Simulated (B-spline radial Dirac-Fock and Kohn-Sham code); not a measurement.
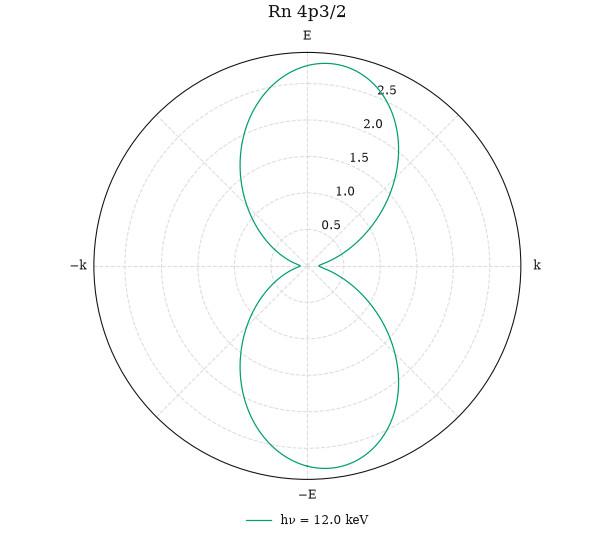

Angular distribution of photoelectrons from N3 (4p3/2) in the plane of the polarisation E (up) and the photon direction k (right), relative to an isotropic one. System: atomic Rn. Computed with a B-spline radial atomic code: a Dirac–Hartree–Slater potential; 1 + βP₂(cos θ) + (δ + γ cos²θ) sin θ cos φ with E1 and E1–E2 terms.

Is the pattern at 12.0 keV symmetric between forward and backward?

Answer. No: 45° forward of E it is 1.4 times the value 45° backward, from the non-dipole terms.

What are β, γ and δ at 12.0 keV?

Answer. β = 1.745, γ = 0.679, δ = 0.030.
